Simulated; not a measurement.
AlH2Cl2: nudged elastic band

The run: nudged elastic band of AlH2Cl2, multiplicity 2. Method and program: UKS BHLYP/cc-pVDZ.

It belongs to a series of runs on one base structure; here: band between the two ends. Figures and captions count atoms from 1; the log counts them from 0 in places.

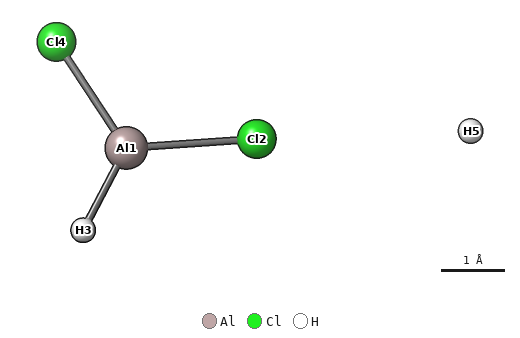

Fig. 1: The structure as given in the input (ball-and-stick view, seen at a tilt; atoms are numbered from 1 in the order of the input). Sticks mark near contacts.

## Results in brief

```json
{"quantity": "outcome", "value": "converged"}
{"quantity": "highest image above the start", "value": "1.032 eV"}
{"quantity": "highest image above the end", "value": "0.644 eV"}
{"quantity": "hardware", "value": "2 threads of Arm Neoverse V1, 24 GiB of memory available, shared host"}
{"quantity": "wall time", "value": "2.6 min (CPU time 5.1 min)"}
{"quantity": "peak memory", "value": "0.17 GiB"}
```

Whether the highest image is a saddle point, and of what order, was not checked.

## Input file
```yaml
crystal:
  periodic: [false, false, false]
  atoms:
    - { symbol: Al, position_ang: [-0.016444, 0.0, -0.227178] }
    - { symbol: Cl, position_ang: [-0.0463, 0.0, 1.880992] }
    - { symbol: H, position_ang: [1.329266, 0.0, -1.007713] }
    - { symbol: Cl, position_ang: [-1.866711, 0.0, -1.24044] }
    - { symbol: H, position_ang: [0.019989, 0.0, 5.329339] }
magnetization:
  spin_polarized: true
  initial_magnetization: 1
basis:
  gaussian: { orbitals: cc-pVDZ }
hamiltonian:
  xc: { name: BHLYP }
neb:
  order_check: false
  images: 7
  f_tol: 0.05
  max_iterations: 60
  spring: 20.0
  final_atoms:
    - { symbol: Al, position_ang: [-0.04348238, 2.254e-05, -0.61750573] }
    - { symbol: Cl, position_ang: [-0.0474267, -5.398e-05, 3.66271464] }
    - { symbol: H, position_ang: [1.30015663, 4.71e-06, -1.48399254] }
    - { symbol: Cl, position_ang: [-1.85625416, 4.73e-06, -1.76906806] }
    - { symbol: H, position_ang: [0.0668066, 2.2e-05, 4.9428517] }
  initial_path:
    images:
      - { positions_ang: [[-0.016444, 0.0, -0.227178], [-0.0463, 0.0, 1.880992], [1.329266, 0.0, -1.007713], [-1.866711, 0.0, -1.24044], [0.019989, 0.0, 5.329339]] }
      - { positions_ang: [[-0.01216274, 0.0, -0.17036258], [-0.03500063, 0.0, 2.03076476], [1.33500991, 0.0, -0.95052087], [-1.88246239, 0.0, -1.20940623], [0.01441586, 0.0, 5.03452491]] }
      - { positions_ang: [[-0.00788148, 0.0, -0.11354715], [-0.02370127, 0.0, 2.18053753], [1.34075383, 0.0, -0.89332874], [-1.89821379, 0.0, -1.17837245], [0.00884271, 0.0, 4.73971081]] }
      - { positions_ang: [[-0.00360022, 0.0, -0.05673173], [-0.0124019, 0.0, 2.33031029], [1.34649774, 0.0, -0.83613661], [-1.91396518, 0.0, -1.14733868], [0.00326957, 0.0, 4.44489672]] }
      - { positions_ang: [[0.00068104, 0.0, 8.37e-05], [-0.00110254, 0.0, 2.48008306], [1.35224165, 0.0, -0.77894448], [-1.92971657, 0.0, -1.1163049], [-0.00230358, 0.0, 4.15008263]] }
      - { positions_ang: [[-0.01035982, 5.64e-06, -0.15431366], [-0.01268358, -1.35e-05, 2.77574095], [1.3392204, 1.18e-06, -0.9552065], [-1.91135097, 1.18e-06, -1.27949569], [0.01497397, 5.5e-06, 4.34827489]] }
      - { positions_ang: [[-0.02140067, 1.127e-05, -0.30871102], [-0.02426462, -2.699e-05, 3.07139885], [1.32619914, 2.35e-06, -1.13146851], [-1.89298537, 2.36e-06, -1.44268648], [0.03225151, 1.1e-05, 4.54646716]] }
      - { positions_ang: [[-0.03244153, 1.691e-05, -0.46310838], [-0.03584566, -4.049e-05, 3.36705674], [1.31317789, 3.53e-06, -1.30773053], [-1.87461976, 3.55e-06, -1.60587727], [0.04952906, 1.65e-05, 4.74465943]] }
      - { positions_ang: [[-0.04348238, 2.254e-05, -0.61750573], [-0.0474267, -5.398e-05, 3.66271464], [1.30015663, 4.71e-06, -1.48399254], [-1.85625416, 4.73e-06, -1.76906806], [0.0668066, 2.2e-05, 4.9428517]] }
```

Command:
```bash
dft run input.yaml --threads 2 --pin off --max-ram 3072MiB --backend cpu --events-out ev --progress --plain --runs-dir out
```

## Log
```
Engine: dft, aarch64-unknown-linux-gnu
Functional definition: BHLYP
  parameter a = 0.5
  exchange = (1 - a)*b88_x + a*exact_x
  correlation = lyp_c
721 factors; integrals over basis functions are off by at most 3.1e-4 eV
mean field evaluation 1: about -31675.0605 eV, gradient 1.2e1 eV
mean field evaluation 2: about -31675.5119 eV, gradient 8.9e0 eV
mean field evaluation 4: about -31675.9604 eV, gradient 2.3e-1 eV
mean field evaluation 8: about -31675.9872 eV, gradient 3.0e-3 eV
mean field evaluation 16: about -31675.9872 eV, gradient 3.7e-5 eV
mean field -31675.98716642 eV, -1164.0710576106 hartree, gradient 3.7e-5 eV, S^2 0.750018; 0 other end points of the search recorded, 0 dependent functions left out
the calculation of the forces begins
reference -31675.98736524 eV, -1164.0710649173 hartree; 25, 24 occupied and 39, 40 virtual orbitals, 721 factors
725 factors; integrals over basis functions are off by at most 6.0e-4 eV
mean field evaluation 32: about -31675.5986 eV, gradient 1.9e-5 eV
mean field -31675.59859479 eV, -1164.0567778668 hartree, gradient 1.9e-5 eV, S^2 0.754613; 0 other end points of the search recorded, 0 dependent functions left out
[... from here on the field's lines of each further geometry are left out, up to the last ...]
NEB iter   1: max|band force component| = 3.962e0 eV/Å  barrier→ = 1.2500 eV  barrier← = 0.8615 eV  Δτ_max = 0.1972 Å  (271 SCF iters)
NEB iter   2: max|band force component| = 2.370e0 eV/Å  barrier→ = 1.3308 eV  barrier← = 0.9423 eV  Δτ_max = 0.2000 Å  (228 SCF iters)
NEB iter   3: max|band force component| = 8.308e0 eV/Å  barrier→ = 1.0306 eV  barrier← = 0.6420 eV  Δτ_max = 0.1005 Å  (218 SCF iters)
NEB iter   4: max|band force component| = 1.011e0 eV/Å  barrier→ = 0.8559 eV  barrier← = 0.4674 eV  Δτ_max = 0.1135 Å  (209 SCF iters)
NEB iter   5: max|band force component| = 8.013e-1 eV/Å  barrier→ = 0.8228 eV  barrier← = 0.4343 eV  CI = image 4  Δτ_max = 0.1992 Å  (214 SCF iters)
NEB iter   6: max|band force component| = 6.849e-1 eV/Å  barrier→ = 1.1012 eV  barrier← = 0.7126 eV  CI = image 4  Δτ_max = 0.1001 Å  (223 SCF iters)
NEB iter   7: max|band force component| = 1.341e0 eV/Å  barrier→ = 1.0709 eV  barrier← = 0.6823 eV  CI = image 4  Δτ_max = 0.0499 Å  (210 SCF iters)
NEB iter   8: max|band force component| = 8.636e-1 eV/Å  barrier→ = 1.0517 eV  barrier← = 0.6632 eV  CI = image 4  Δτ_max = 0.0995 Å  (214 SCF iters)
NEB iter   9: max|band force component| = 2.173e-1 eV/Å  barrier→ = 1.0360 eV  barrier← = 0.6474 eV  CI = image 4  Δτ_max = 0.1959 Å  (210 SCF iters)
NEB iter  10: max|band force component| = 1.591e-1 eV/Å  barrier→ = 1.0323 eV  barrier← = 0.6438 eV  CI = image 4  Δτ_max = 0.1160 Å  (224 SCF iters)
NEB iter  11: max|band force component| = 7.429e-2 eV/Å  barrier→ = 1.0326 eV  barrier← = 0.6440 eV  CI = image 4  Δτ_max = 0.0769 Å  (193 SCF iters)
the calculation of the forces begins
reference -31675.59436082 eV, -1164.0566222711 hartree; 25, 24 occupied and 39, 40 virtual orbitals, 725 factors
723 factors; integrals over basis functions are off by at most 1.4e-3 eV
mean field evaluation 800: about -31674.9529 eV, gradient 3.0e-1 eV
mean field -31674.95469295 eV, -1164.0331149105 hartree, gradient 1.9e-5 eV, S^2 0.769303; 1 other end points of the search recorded, 0 dependent functions left out
the calculation of the forces begins
reference -31674.95487086 eV, -1164.0331214486 hartree; 25, 24 occupied and 39, 40 virtual orbitals, 723 factors
NEB iter  12: max|band force component| = 3.990e-2 eV/Å  barrier→ = 1.0325 eV  barrier← = 0.6439 eV  CI = image 4  Δτ_max = 0.0000 Å  (382 SCF iters)
```

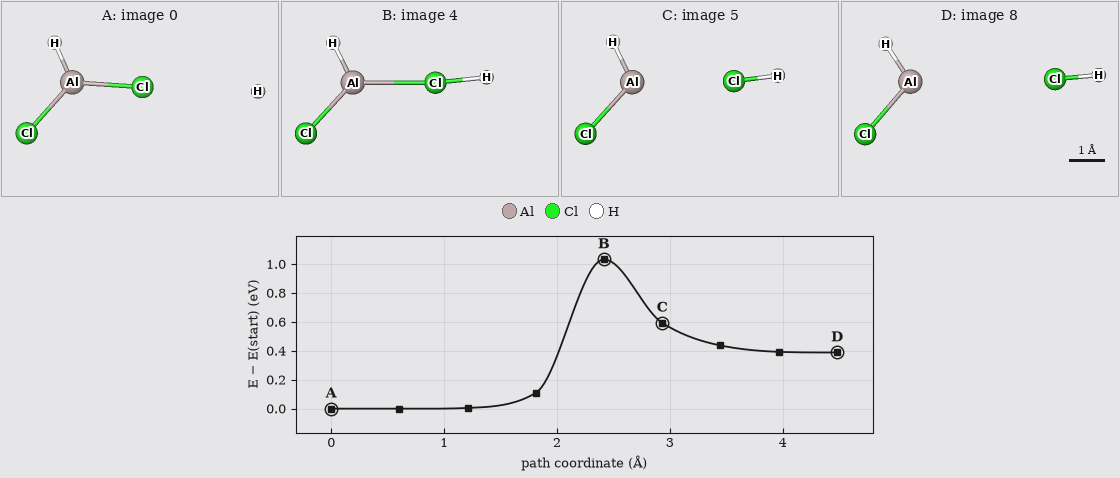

Fig. 2: Images of the last band (counted from 0; ball-and-stick, seen at a tilt) above the energy along the path; the line is a cubic interpolation that uses the forces. The highest image is number 4, 1.032 eV above the start and 0.644 eV above the end (the climbing image); the end lies 0.389 eV above the start. The path is 4.48 Å long. The band converged in 12 iterations.

```
Total energy: -31674.95487086 eV, -1164.0331214486 hartree
Atom 0 at    -0.070595     0.000041     0.052861 Å, force     0.040020     0.000030     0.004180 eV/Å
Atom 1 at    -0.083143     0.000048     2.503123 Å, force     0.003522     0.000017    -0.001527 eV/Å
Atom 2 at     1.321151    -0.000022    -0.696972 Å, force    -0.022318    -0.000015     0.008738 eV/Å
Atom 3 at    -1.848991    -0.000024    -1.119270 Å, force    -0.017266    -0.000015    -0.010140 eV/Å
Atom 4 at     0.101379    -0.000043     3.995259 Å, force    -0.003958    -0.000018    -0.001251 eV/Å
Dipole moment:     0.263213     0.000007     0.123834 e Å
this run last wrote the band of iteration 12 to [file]
```

## The last band as extended XYZ (Å, eV, eV/Å)
```
5
Properties=species:S:1:pos:R:3:forces:R:3 image=0 energy=-31675.98717
Al   -0.0164    0.0000   -0.2272   -0.0130   0.0000  -0.0098
Cl   -0.0463    0.0000    1.8810   -0.0032   0.0000   0.0036
H     1.3293    0.0000   -1.0077   -0.0037   0.0000  -0.0041
Cl   -1.8667    0.0000   -1.2404    0.0199   0.0000   0.0099
H     0.0200    0.0000    5.3293    0.0000   0.0000   0.0003
5
Properties=species:S:1:pos:R:3:forces:R:3 image=1 energy=-31675.98691
Al   -0.0888    0.0000   -0.2397   -0.0107  -0.0001  -0.0065
Cl   -0.4090    0.0000    1.8433   -0.0004   0.0000   0.0204
H     1.3490    0.0000   -0.8310    0.0136   0.0001  -0.0063
Cl   -1.7829    0.0000   -1.4944   -0.0021   0.0000  -0.0049
H     0.3516    0.0000    5.4568   -0.0004   0.0000  -0.0026
5
Properties=species:S:1:pos:R:3:forces:R:3 image=2 energy=-31675.98238
Al   -0.0575   -0.0003   -0.1284   -0.0298   0.0016  -0.0107
Cl   -0.2420    0.0003    1.9719   -0.0050  -0.0005  -0.0152
H     1.3399    0.0001   -0.8094    0.0128  -0.0006  -0.0111
Cl   -1.8308    0.0000   -1.2705    0.0172  -0.0005   0.0058
H     0.2102   -0.0001    4.9714    0.0048   0.0000   0.0312
5
Properties=species:S:1:pos:R:3:forces:R:3 image=3 energy=-31675.87830
Al   -0.0488    0.0000    0.0018    0.0041   0.0001  -0.0567
Cl   -0.1772    0.0001    2.1102   -0.0728   0.0000  -0.3227
H     1.3362    0.0000   -0.7048    0.0087   0.0000  -0.0124
Cl   -1.8405    0.0000   -1.1101    0.0077   0.0000   0.0190
H     0.1500    0.0000    4.4379    0.0524   0.0000   0.3728
5
Properties=species:S:1:pos:R:3:forces:R:3 image=4 energy=-31674.95469
Al   -0.0706    0.0000    0.0529    0.0400   0.0000   0.0042
Cl   -0.0831    0.0000    2.5031    0.0035   0.0000  -0.0015
H     1.3212    0.0000   -0.6970   -0.0223   0.0000   0.0087
Cl   -1.8490    0.0000   -1.1193   -0.0173   0.0000  -0.0101
H     0.1014    0.0000    3.9953   -0.0040   0.0000  -0.0013
5
Properties=species:S:1:pos:R:3:forces:R:3 image=5 energy=-31675.39340
Al   -0.0813    0.0001   -0.1324   -0.0179   0.0001  -0.1883
Cl   -0.0724    0.0001    2.8781    0.0134   0.0000   0.3696
H     1.3366    0.0000   -0.8622    0.0125  -0.0001  -0.1667
Cl   -1.8742    0.0000   -1.3094   -0.0234  -0.0001  -0.1817
H     0.1111   -0.0001    4.1609    0.0154   0.0000   0.1671
5
Properties=species:S:1:pos:R:3:forces:R:3 image=6 energy=-31675.55010
Al   -0.0982    0.0001   -0.2908   -0.0040   0.0000  -0.0501
Cl   -0.0730    0.0001    3.1654    0.0019   0.0000   0.0874
H     1.3099    0.0000   -1.0472   -0.0096   0.0000  -0.0574
Cl   -1.8534    0.0000   -1.5281    0.0015   0.0000  -0.0675
H     0.1345   -0.0001    4.4357    0.0102   0.0000   0.0877
5
Properties=species:S:1:pos:R:3:forces:R:3 image=7 energy=-31675.59419
Al   -0.1475    0.0000   -0.4550   -0.0036   0.0000  -0.0110
Cl   -0.0904    0.0000    3.4468   -0.0006   0.0000   0.0185
H     1.2855    0.0000   -1.1637   -0.0018   0.0000  -0.0087
Cl   -1.8285    0.0000   -1.7922    0.0011   0.0000  -0.0167
H     0.2007    0.0000    4.6992    0.0049   0.0000   0.0178
5
Properties=species:S:1:pos:R:3:forces:R:3 image=8 energy=-31675.59859
Al   -0.0435    0.0000   -0.6175   -0.0016   0.0000  -0.0059
Cl   -0.0474   -0.0001    3.6627   -0.0003   0.0000  -0.0060
H     1.3002    0.0000   -1.4840    0.0026   0.0000   0.0051
Cl   -1.8563    0.0000   -1.7691   -0.0025   0.0000  -0.0005
H     0.0668    0.0000    4.9429    0.0017   0.0000   0.0073
```
